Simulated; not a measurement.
# Atomic motion in the optical modes of PtBr₂

PtBr₂ in the tetragonal space group P4₂/mnm. The arrows show how the atoms move in three of the vibrations at the zone centre; half a period later all arrows turn round. Modes computed with LDA by linear response (a plane-wave cutoff of 420 eV and 4 × 4 × 8 k-points), at the computed lattice constants.

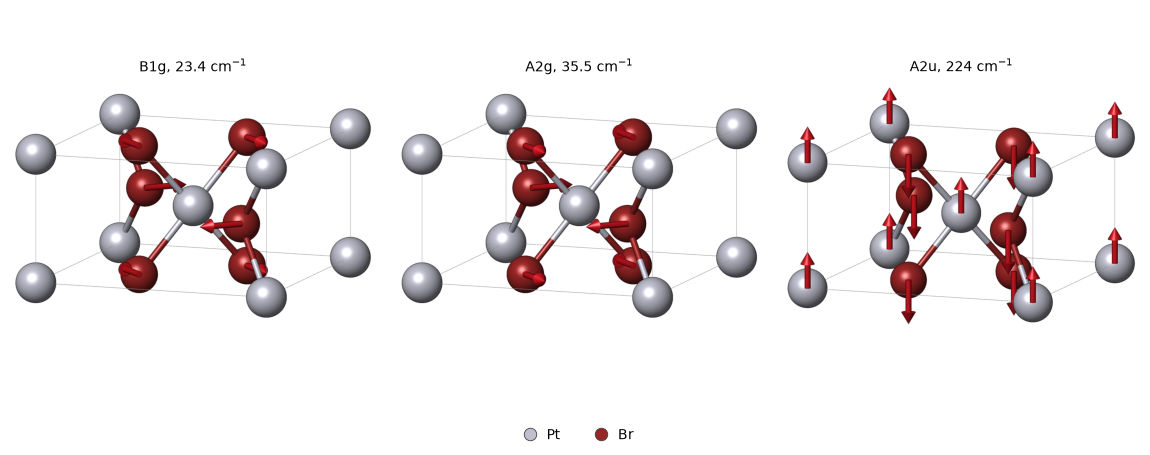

- The B1g mode at 23.4 cm⁻¹: only Br atoms move. It absorbs no infrared light.
- The A2g mode at 35.5 cm⁻¹: only Br atoms move. It absorbs no infrared light.
- The A2u mode at 224 cm⁻¹: Br has 55 % of the kinetic energy. It absorbs infrared light.
- The electric field that a polar vibration sets up near the zone centre splits off a longitudinal mode at a higher frequency, which isn't drawn here.

The structure was drawn up for calculations; no measured crystal of this kind stands behind it.

Measured cost: 77 s on 4 threads of Intel Xeon Platinum 8488C (Sapphire Rapids), shared host (DFPT phonons, LDA, PtBr2, 6 atoms, k-mesh 4×4×8, cutoff 420 eV).
